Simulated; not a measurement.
System: the francium ion Fr⁴¹⁺, configuration [Kr] 4d10. Level of theory: scalar-relativistic Kohn-Sham, LDA (Slater exchange, VWN5 correlation), spin-polarised, spherical densities, finite nucleus. Computed with the in-house radial solver.

Wanted: the radial probability densities P² of 4p and 3d, each times its occupation.

3d: outer maximum at 0.122 bohr, ⟨r⟩ = 0.147 bohr, 0 nodes, eigenvalue −4765 eV; 4p: outer maximum at 0.336 bohr, ⟨r⟩ = 0.345 bohr, 2 nodes, eigenvalue −2401 eV.

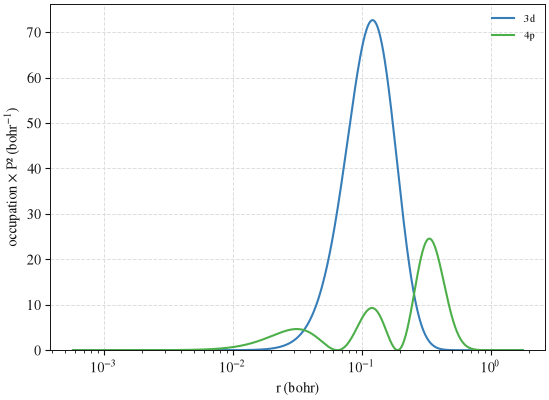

Timing: the run behind this took 0.21 s on one thread (processor not recorded).
